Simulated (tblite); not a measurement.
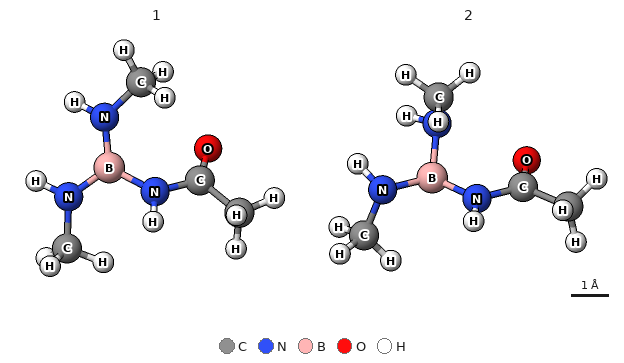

Two geometries of C$_{4}$H$_{12}$BN$_{3}$O, drawn at one scale. One is the start of a relaxation, the other its converged end. Style: ball-and-stick. Shown face on.

Computed with GFN2-xTB geometry optimisation, gas phase in tblite. 

Which one is relaxed?

Answer. Structure 1 is the relaxed one. The atom that moves furthest after the best rigid fit is an H atom (1.28 Å). Largest moves by element: H 1.28 Å, N 0.98 Å, C 0.59 Å, B 0.55 Å, O 0.51 Å. Near-neighbour distances that change, for instance: B–N 1.558 → 1.402 Å, B–N 1.538 → 1.412 Å, C–N 1.429 → 1.356 Å, C–O 1.271 → 1.212 Å. Bond angles that change, for instance: B–N–C 105.4° → 127.7°, C–N–B 112.0° → 128.1°, B–N–H 105.2° → 119.0°. After 100 geometry steps the energy has fallen by 248.0 kJ/mol. Cost: 1.2 s on 1 thread of Arm Neoverse N1 (shared host).
